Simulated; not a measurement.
# NaI (model cell, started as CsCl type): a soft mode frozen in, part 2 of 2

Aim: this structure of NaI (model cell, started as CsCl type) is to be tested for unstable modes, and one is followed downhill.

DFT PBEsol, scalar-relativistic, plane waves, PAW; PAW set soft_1.

So far, highest frequency on the path or at a solved wavevector (cm⁻¹): step 2 (phonons on a q mesh) 166. Also lowest frequency on the path (cm⁻¹): step 2 -50.4.

The structure was built from a prototype and need not be the compound's stable phase.

### 5. Energy along the mode, all amplitudes (two of the runs are shown above)

An imaginary frequency means negative curvature, so the energy should fall and then rise again as anharmonic terms take over.

This step gave:

```
depth at the lowest point sampled  : 26.26 meV/atom
largest atomic shift at that point : 0.6 Å
```

Energy from the parent against largest atomic shift:

| largest atomic shift (Å) | energy from the parent (meV/atom) |
| --- | --- |
| 0.000 | 0 |
| 0.040 | -0.32 |
| 0.080 | -1.26 |
| 0.140 | -3.72 |
| 0.220 | -8.47 |
| 0.320 | -15.4 |
| 0.450 | -23.3 |
| 0.600 | -26.3 |

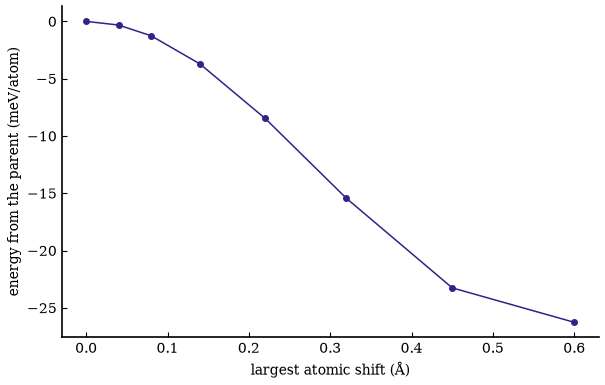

Energy from the parent against largest atomic shift.

Displacement at unit largest shift by atom:

| atom | x (Å) | y (Å) | z (Å) | size |
| --- | --- | --- | --- | --- |
| Na1 | 0.00 | 0.00 | 0.00 | 0.00 |
| Na2 | 0.00 | 0.00 | 0.00 | 0.00 |
| Na3 | 0.00 | 0.00 | 0.00 | 0.00 |
| Na4 | 0.00 | 0.00 | 0.00 | 0.00 |
| I5 | 1.00 | 0.00 | 0.00 | 1.00 |
| I6 | -1.00 | 0.00 | 0.00 | 1.00 |
| I7 | -1.00 | 0.00 | 0.00 | 1.00 |
| I8 | 1.00 | 0.00 | 0.00 | 1.00 |

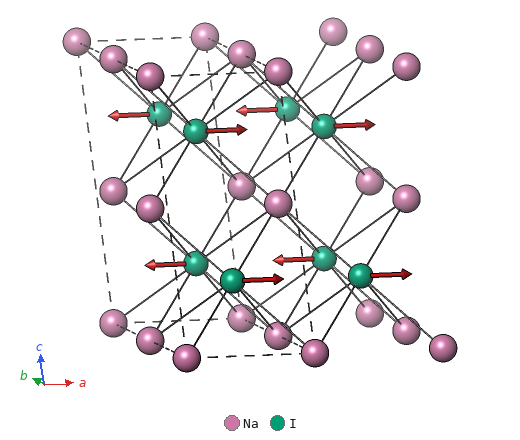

Displacement at unit largest shift as arrows, the longest 1 Å. 2×1×1 cells are drawn. Some periodic images of atoms are drawn too.

The lowest of the steps tried is the last one, at 0.6 Å, 26.3 meV/atom below the parent; the bottom of the well need not coincide with a step.

### 6. Relaxing from the distorted cell

Starting from the lowest point found, all atoms and the cell are let go, so that strain and other modes of the same symmetry can join in.

Contents of input.yaml:

```yaml
crystal:
  lattice:
    - [-3.987560272, 0.0, 0.0]
    - [0.0, 0.0, -7.975120544]
    - [0.0, -7.975120544, -3.987560272]
  atoms:
    - { symbol: Na, position: [0.0, 0.75, 0.5] }
    - { symbol: Na, position: [0.0, 0.25, 0.5] }
    - { symbol: Na, position: [0.0, 0.5, 0.0] }
    - { symbol: Na, position: [0.0, 0.0, 0.0] }
    - { symbol: I, position: [0.3495320549, 0.625, 0.25] }
    - { symbol: I, position: [0.6504679451, 0.125, 0.25] }
    - { symbol: I, position: [0.6504679451, 0.375, 0.75] }
    - { symbol: I, position: [0.3495320549, 0.875, 0.75] }
kpoints:
  mp_grid: { grid: [6, 4, 4] }
hamiltonian:
  xc: pbesol
  pseudopotentials: { kind: paw, paw: { folder: soft_1 }, xc_functional: pbe }
scf:
  occupations: { method: fixed }
output:
  forces: true
  stress: true
  eigenvalues: true
relax:
  adjacent_minimum: "off"
  f_tol: 0.002
  max_steps: 120
  cell: { stress_tol: 0.03 }
```

On the command line:

```sh
dft run input.yaml --threads 4 --pin off --max-ram 10240MiB --backend cpu --events-out ev --progress --plain --runs-dir out
```

Numbers of over 12 decimals in the logs are rounded to 6 here.

Output:

```text
[...]
Crystal: 8 atoms, lattice volume = 253.619 Å³
Basis set: ecut = 420 eV, 4963 PW (Γ), exchange–correlation on 54×108×120 points (8 copies of the dense FFT grid, shifted against one another)
Bands: 63, of which v1, the nominal top of the filled ones, is band 52 counted from 1 (51 counted from 0)
Symmetry: 8 space group operations
[...]
k-points: 28 of 96
[...]
SCF iter   1: F=—  HF=-35647.027000 eV  |F-HF|=—  |Δ(HF+E_count)|=         —  Δρ=6.25e-2  dr2=1.00e1  ethr=3.10e-3  ⟨swp⟩=4.8  Hψ=6576  notcnv=0  defer=219
[...]
SCF iter   9: F=-35642.231748 eV  HF=-35642.231748 eV  |F-HF|=1.56e-9  |Δ(HF+E_count)|=   1.62e-7  Δρ=1.76e-6  dr2=9.87e-9  ethr=9.62e-11  ⟨swp⟩=17.7  Hψ=12266  notcnv=0
SCF 1 converged in 9 iterations: F = -35642.231748 eV  dr2 = 9.87e-9
[...]
relax step   1: F+E_penalty+E_count = -35642.23174780 eV  Δ(F+E_penalty+E_count) = +0.000e0 eV  max|allowed force component| = 1.078e-1 eV/Å  Δτ_max = 0.0000 Å  P = +0.712 GPa  Ω = 253.619 Å³  (9 SCF iters, dr2 threshold 1.00e-7 eV, accepted)
Crystal: 8 atoms, lattice volume = 259.639 Å³
Basis set: ecut = 420 eV, 5067 PW (Γ), exchange–correlation on 54×108×120 points (8 copies of the dense FFT grid, shifted against one another)
[...]
iter 1 solved again at ethr=1.02e-5 eV; its pass at ethr=3.10e-3 eV (dr2=1.07e-2 eV) is discarded
[...]
SCF iter   5: F=-35642.308293 eV  HF=-35642.308293 eV  |F-HF|=2.35e-7  |Δ(HF+E_count)|=   6.15e-6  Δρ=1.18e-5  dr2=5.16e-7  ethr=7.69e-10  ⟨swp⟩=13.9  Hψ=11717  notcnv=0
SCF 2 converged in 5 iterations: F = -35642.308293 eV  dr2 = 5.16e-7
relax step   2: F+E_penalty+E_count = -35642.30829342 eV  Δ(F+E_penalty+E_count) = -7.655e-2 eV  max|allowed force component| = 5.169e-2 eV/Å  Δτ_max = 0.0341 Å  P = +0.275 GPa  Ω = 259.639 Å³  energy of the carried Pulay correction = -4.205e-4 eV  (5 SCF iters, dr2 threshold 8.00e-7 eV, accepted)
Crystal: 8 atoms, lattice volume = 264.201 Å³
Basis set: ecut = 420 eV, 5137 PW (Γ), exchange–correlation on 54×108×120 points (8 copies of the dense FFT grid, shifted against one another)
[...]
SCF iter   5: F=-35642.323798 eV  HF=-35642.323798 eV  |F-HF|=6.18e-8  |Δ(HF+E_count)|=   3.70e-7  Δρ=7.10e-6  dr2=1.70e-7  ethr=6.87e-10  ⟨swp⟩=14.6  Hψ=10929  notcnv=0
SCF 3 converged in 5 iterations: F = -35642.323798 eV  dr2 = 1.70e-7
relax step   3: F+E_penalty+E_count = -35642.32379790 eV  Δ(F+E_penalty+E_count) = -1.550e-2 eV  max|allowed force component| = 5.119e-2 eV/Å  Δτ_max = 0.0307 Å  P = +0.094 GPa  Ω = 264.201 Å³  energy of the carried Pulay correction = -7.285e-4 eV  (5 SCF iters, dr2 threshold 7.15e-7 eV, accepted)
[...]
relax step   4: F+E_penalty+E_count = -35642.33761444 eV  Δ(F+E_penalty+E_count) = -1.382e-2 eV  max|allowed force component| = 4.702e-3 eV/Å  Δτ_max = 0.0934 Å  P = +0.053 GPa  Ω = 270.976 Å³  energy of the carried Pulay correction = -1.170e-3 eV  (6 SCF iters, dr2 threshold 1.64e-7 eV, accepted)
[...]
relax step   5: F+E_penalty+E_count = -35642.33756488 eV  Δ(F+E_penalty+E_count) = +4.956e-5 eV  max|allowed force component| = 7.154e-3 eV/Å  Δτ_max = 0.0020 Å  P = -0.021 GPa  Ω = 272.642 Å³  energy of the carried Pulay correction = -1.276e-3 eV  (6 SCF iters, dr2 threshold 1.67e-8 eV, accepted)
[...]
relax step   6: F+E_penalty+E_count = -35642.33781171 eV  Δ(F+E_penalty+E_count) = -2.468e-4 eV  max|allowed force component| = 4.494e-4 eV/Å  Δτ_max = 0.0040 Å  P = -0.001 GPa  Ω = 272.354 Å³  energy of the carried Pulay correction = -1.257e-3 eV  (5 SCF iters, dr2 threshold 1.26e-8 eV, accepted)
Basis set: ecut = 420 eV, 5309 PW (Γ), exchange–correlation on 60×108×120 points (8 copies of the dense FFT grid, shifted against one another)
[...]
SCF iter   8: F=-35642.338754 eV  HF=-35642.338754 eV  |F-HF|=0.00e0  |Δ(HF+E_count)|=  2.91e-11  Δρ=1.90e-8  dr2=2.04e-12  ethr=1.00e-12  ⟨swp⟩=18.2  Hψ=12746  notcnv=0
SCF 7 converged in 8 iterations: F = -35642.338754 eV  dr2 = 2.04e-12
relax step   7: F+E_penalty+E_count = -35642.33875403 eV  Δ(F+E_penalty+E_count) = -9.423e-4 eV  max|allowed force component| = 4.231e-4 eV/Å  Δτ_max = 0.0000 Å  P = -0.002 GPa  Ω = 272.354 Å³  stress off target by 5.67e-3 GPa  SCF on the basis re-selected at this cell (its energy is not comparable with the rows above)  (8 SCF iters)
basis re-selected at this cell: Δ(F+E_penalty+E_count) = -9.423e-4 eV, ΔP = -0.001 GPa vs the last step (what re-selecting the basis moved, of the pressure what is left beyond the Pulay correction that the steps carried, after the strain that the cell walked since its last selection, with what the two solves' SCF thresholds leave and, on support functions, any second-order correction that the steps lacked; it is no measure of the basis error at this ecutwfc). The dense FFT grid was sized anew with the basis: this SCF ran on 30×54×60 points, the steps before it on 27×54×60, so part of this shift can come from that change (see relax.cell in the input reference). [rest of the remark cut]
SCF converged after 8 iterations
Free energy (F): -35642.338754 eV
[...]
Internal energy: -35642.338754 eV  (E = F + TS)
E sigma→0 (E₀):  -35642.338754 eV
Fermi energy:    3.393289 eV
[...]
--- Forces (eV/Å), atoms counted from 1 ---
  atom   1  Na     0.00000000     0.00000000     0.00000000
  atom   2  Na     0.00000000    -0.00000000     0.00000000
  atom   3  Na    -0.00000000     0.00000000     0.00000000
  atom   4  Na     0.00000000     0.00000000    -0.00000000
  atom   5  I      0.00023832     0.00042313     0.00000000
  atom   6  I     -0.00023832     0.00042313     0.00000000
  atom   7  I     -0.00023832    -0.00042313     0.00000000
  atom   8  I      0.00023832    -0.00042313    -0.00000000
  max |Σ_I F_I| component: 4.61e-19 eV/Å
--- Stress (GPa, compression-positive) ---
       -0.005667       0.000000       0.000000
        0.000000      -0.000721       0.000000
        0.000000       0.000000       0.000250
  P = ⅓ Tr σ = -0.0020 GPa (-0.020 kbar)
--- Band table (eV; the first three rows and the last of 28) ---
  k-point 0: bands = [... 48 lower, 3.1401, 3.1645, 3.2118, 3.2508, 6.2492, 8.2171, 8.3449, 8.3717, ... 7 higher]
  k-point 1: bands = [... 48 lower, 3.0869, 3.1090, 3.1549, 3.3226, 6.7024, 7.3255, 8.0638, 8.2898, ... 7 higher]
  k-point 2: bands = [... 48 lower, 3.0516, 3.1183, 3.1200, 3.3933, 6.9681, 7.3296, 7.6017, 7.9819, ... 7 higher]
  k-point 27: bands = [... 48 lower, 2.4726, 2.6128, 2.6186, 3.0087, 7.3677, 7.5706, 8.0440, 8.3228, ... 7 higher]
--- Relaxed structure (6 steps of the walk, 6 accepted, 1 SCFs on fresh bases) ---
  F+E_penalty+E_count = -35642.33875403 eV   max|allowed force component| = 4.231e-4 eV/Å   (the final SCF, on the basis selected at the relaxed cell)
  cell:  # Å, volume = 272.3541 Å³
    - [-4.299632, 0.0, 0.0]
    - [0.0, 0.0, -7.860751]
    - [0.0, -8.058211, -3.930376]
  atoms:
    - { symbol: Na, position: [0, 0.75, 0.5] }
    - { symbol: Na, position: [0, 0.25, 0.5] }
    - { symbol: Na, position: [0, 0.5, 0] }
    - { symbol: Na, position: [0, 0, 0] }
    - { symbol: I, position: [0.320985, 0.622671, 0.254658] }
    - { symbol: I, position: [0.679015, 0.122671, 0.254658] }
    - { symbol: I, position: [0.679015, 0.377329, 0.745342] }
    - { symbol: I, position: [0.320985, 0.877329, 0.745342] }
```

The job ended after 33 s (4 threads of AMD EPYC 7R13 (Zen 3), shared host; peak memory 0.92 GiB; 2.1 min of CPU time).

Step by step:

| step | energy less that of the first step (eV) | largest force component (eV/Å) | pressure (GPa) | volume (Å³) |
| --- | --- | --- | --- | --- |
| 1 | 0.0000 | 0.1078 | 0.71 | 253.62 |
| 2 | -0.0765 | 0.0517 | 0.28 | 259.64 |
| 3 | -0.0920 | 0.0512 | 0.09 | 264.20 |
| 4 | -0.1059 | 0.0047 | 0.05 | 270.98 |
| 5 | -0.1058 | 0.0072 | -0.02 | 272.64 |
| 6 | -0.1061 | 0.0004 | 0.00 | 272.35 |
| 7* | -0.1070 | 0.0004 | 0.00 | 272.35 |

Relaxation steps marked * repeat the geometry before them on a plane-wave basis chosen anew for their cell, so energy and pressure can jump there.

The run keeps the 8 symmetry operations that it works with, so distortions that break them were not tested.

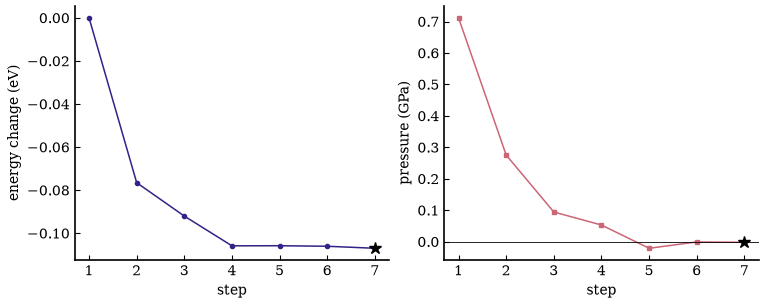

Energy and pressure along the relaxation. Stars mark steps on a basis chosen anew.

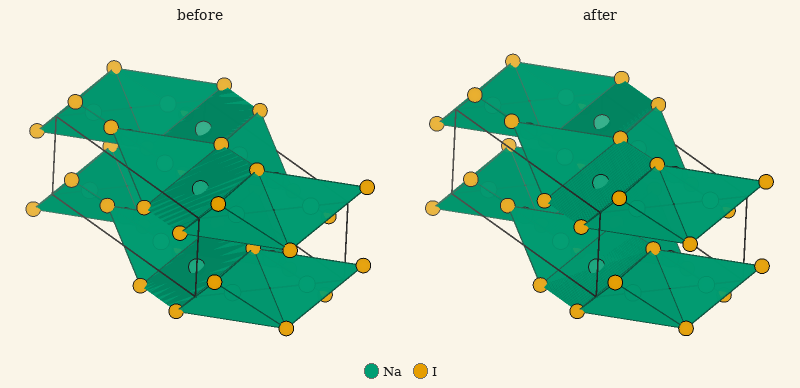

The structure before and after the relaxation, drawn at the same scale.

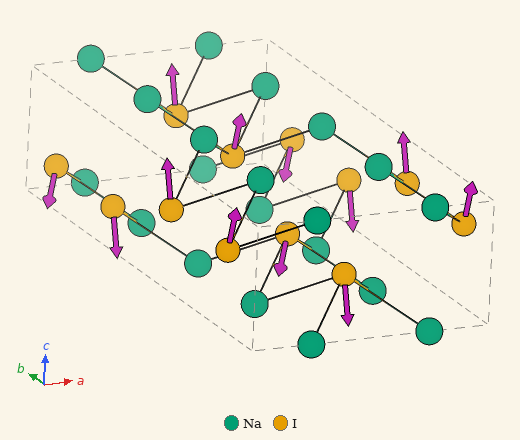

Displacements in the relaxation, exaggerated, measured against the changing cell; the longest in the cell stands for 0.13 Å. Some periodic images of atoms are drawn too.

| conventional cell, symmetrised | before | after | change |
| --- | --- | --- | --- |
| a (Å) | 7.975 | 7.861 | -1.4 % |
| b (Å) | 15.950 | 16.116 | +1.0 % |
| c (Å) | 3.988 | 4.300 | +7.8 % |
| volume (Å³/atom) | 31.70 | 34.04 | +7.4 % |

The atoms that moved most (Å, as changes of fractional coordinates times the final cell):

| atom | dx | dy | dz | length |
| --- | --- | --- | --- | --- |
| I7 | -0.123 | 0.038 | 0.000 | 0.128 |
| I6 | -0.123 | -0.038 | 0.000 | 0.128 |
| I5 | 0.123 | -0.038 | 0.000 | 0.128 |
| I8 | 0.123 | 0.038 | 0.000 | 0.128 |

Numbers from this step:

```yaml
pressure: -0.002046 GPa
gap_on_the_k_mesh: 2.856 eV
volume_per_atom: 34.04 Å³
```

The distorted start has space group Cmme; the relaxation ends in Cmme.

### 7. The new phase in its own primitive cell

The relaxed structure is symmetrised, reduced to its primitive cell and relaxed tightly, as its phonons need.

input.yaml, the sections that differ from step 6:

```yaml
crystal:
  lattice:
    - [3.9303755142, -8.0582109465, 0.0]
    - [3.9303755142, 8.0582109465, 0.0]
    - [0.0, 0.0, 4.2996322572]
  atoms:
    - { symbol: Na, position: [0.25, 0.25, 0.0] }
    - { symbol: Na, position: [0.75, 0.75, 0.0] }
    - { symbol: Na, position: [0.5, 0.0, 0.0] }
    - { symbol: Na, position: [0.0, 0.5, 0.0] }
    - { symbol: I, position: [0.8773288437, 0.1226711563, 0.6790149521] }
    - { symbol: I, position: [0.3773288437, 0.6226711563, 0.3209850479] }
    - { symbol: I, position: [0.1226711563, 0.8773288437, 0.3209850479] }
    - { symbol: I, position: [0.6226711563, 0.3773288437, 0.6790149521] }
kpoints:
  mp_grid: { grid: [4, 4, 6] }
relax:
  adjacent_minimum: "off"
  f_tol: 0.001
  max_steps: 60
  cell: { stress_tol: 0.01 }
# hamiltonian, scf, output: as in step 6
```

Output:

```text
[...]
Crystal: 8 atoms, lattice volume = 272.354 Å³
Basis set: ecut = 420 eV, 5309 PW (Γ), exchange–correlation on 120×120×60 points (8 copies of the dense FFT grid, shifted against one another)
Bands: 63, of which v1, the nominal top of the filled ones, is band 52 counted from 1 (51 counted from 0)
Symmetry: 8 space group operations
[...]
k-points: 28 of 96
[...]
atoms:
    - { symbol: Na, position: [0.250000, 0.250000, 0.0] }
    - { symbol: Na, position: [0.750000, 0.750000, 0.0] }
    - { symbol: Na, position: [0.500000, 0.0, 0.0] }
    - { symbol: Na, position: [0.0, 0.500000, 0.0] }
    - { symbol: I, position: [0.877329, 0.122671, 0.679015] }
    - { symbol: I, position: [0.377329, 0.622671, 0.3209850479] }
    - { symbol: I, position: [0.122671, 0.877329, 0.3209850479] }
    - { symbol: I, position: [0.622671, 0.377329, 0.679015] }
[key lines of the parts left out:]
SCF converged after 6 iterations
Free energy (F): -35642.338754 eV
Fermi energy:    3.393288 eV
P = ⅓ Tr σ = -0.0020 GPa (-0.020 kbar)
```

Run time: 13 s. Hardware: 4 threads; peak memory 0.9 GiB.

Little changed from the start: no atom moved by 0.005 Å and no cell edge by 0.1 %.

Numbers from this step:

```yaml
pressure: -0.002047 GPa
direct_gap_on_mesh: 2.998 eV
```

The largest force component left is 0.42 meV/Å and the pressure is -0.002 GPa, within the tolerances set. The cell now holds 34.04 Å³/atom.

### 8. The phases reached

The phases reached along the modes that were followed are set side by side.

Energies are those of the first relaxation, on the mesh of the frozen mode; space group, volume and gap are those of the last relaxation. Phases, by row:

| mode frozen in | space group | energy from parent (meV/atom) | volume (Å³/atom) | gap on mesh (eV) | lowest zone-centre optical mode (cm⁻¹) | largest shift (Å) |
| --- | --- | --- | --- | --- | --- | --- |
| parent | Pm-3m | 0 | 31.7 | 2.267 | – | – |
| q = (0, -0.5, -0.5), 50i cm⁻¹ | P4/nmm | -58.34 | 33.94 | 3.098 | 52.2 | 0.794 |
| q = (0, 0.25, -0.5), 41i cm⁻¹ | Cmme | -39.64 | 34.04 | 2.856 | – | 0.771 |

### 9. Results

- unstable mode of the parent: q = (0, 0.25, -0.5), 41i cm⁻¹
- depth at the lowest point sampled: 26.3 meV/atom
- largest atomic shift at that point: 0.6 Å
- space group reached (within 0.01 Å): Cmme
- energy gained over the parent (first relaxation, on the mesh of the frozen mode): 39.6 meV/atom
- volume per atom, phase reached: 34.0 Å³
- gap on the k-mesh, phase reached: 2.86 eV

Along this mode the structure falls into Cmme, 39.6 meV/atom below the parent. At the parent's cell the well is 26.26 meV/atom deep on the steps tried, with its lowest point at a shift of 0.6 Å. That is the last step tried, so the steps alone don't bracket the bottom of the well. Relaxing atoms and cell changes the gain by +13.38 meV/atom against the lowest step (energies at zero smearing). The modes of the phase reached were not computed on this path. Of the 2 patterns followed to their end from this parent, this one ends 18.7 meV/atom above the lowest, P4/nmm. Each path keeps the symmetry of its pattern, so a lower phase may lie along a pattern not tried. Spin-orbit coupling is left out, which can matter for the heavy elements here. The PAW files were made for PBE and serve the other functionals too. The starting cell was built on a prototype and not taken from a measurement, so the phase need not exist.

[Logs are printed without paths, hosts, clocks, repeated set-up lines and the standing remarks that a program may print on its own settings, such as how far it seeks lower states.]

[Hosts, paths, dates, database ids (printed as entryN), source tags and the programs' standing remarks are cut or masked in the printed files.]
